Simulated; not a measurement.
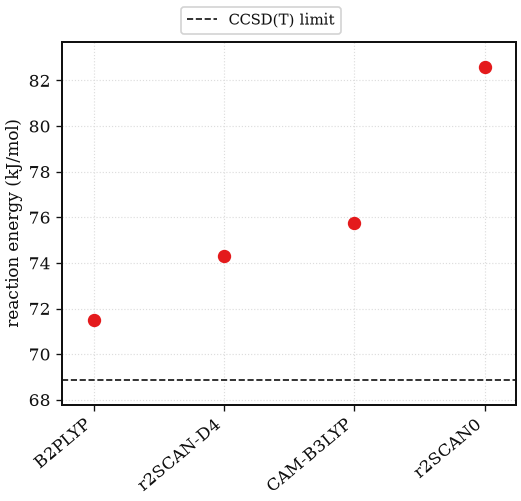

Electronic reaction energy of SnSiH₄F₂ ([F][SnH]([F])[SiH3]) + CH₄BF₂N (CNB(F)F) → SnSiH₃F₃ ([F][Sn]([F])([F])[SiH3]) + CH₅BFN (CNBF) (SMILES in brackets) at several levels (functionals in def2-TZVPP unless a basis is named), isolated molecules at PBE0-D4 triple-zeta geometries, minima by their frequencies, no zero-point or thermal terms. The line is frozen-core CCSD(T) at the basis limit (MP2 extrapolated from triple and quadruple zeta, plus CCSD(T) less MP2 in a smaller set). B2PLYP holds a correlation term that converges slowly with the basis, so part of the distance to the limit is basis error. No dispersion term is added to B2PLYP, CAM-B3LYP and r2SCAN0. Core potentials past Kr. The limit lies 9.5 kJ/mol from CCSD(T)/def2-TZVPP, so the line itself is uncertain by a part of that.

What do zero-point energy and temperature add?

Zero-point change 2.6 kJ/mol; at 298.15 K and 1 bar the CCSD(T) limit plus thermal terms gives an enthalpy of reaction of 72.5 and a free energy of 74.1 kJ/mol (harmonic PBE0-D4 modes, ideal gas).

Which level comes closest to the line (CCSD(T) limit), and which misses most?

Closest B2PLYP (71.5 kJ/mol), against 68.9 kJ/mol; farthest r2SCAN0 (82.6 kJ/mol).

Caveats: outer-core shells are correlated without core-valence functions, which makes the correlated values less sure; spin-orbit coupling is left out, and with Sn it can shift these values; one conformer of each flexible molecule.
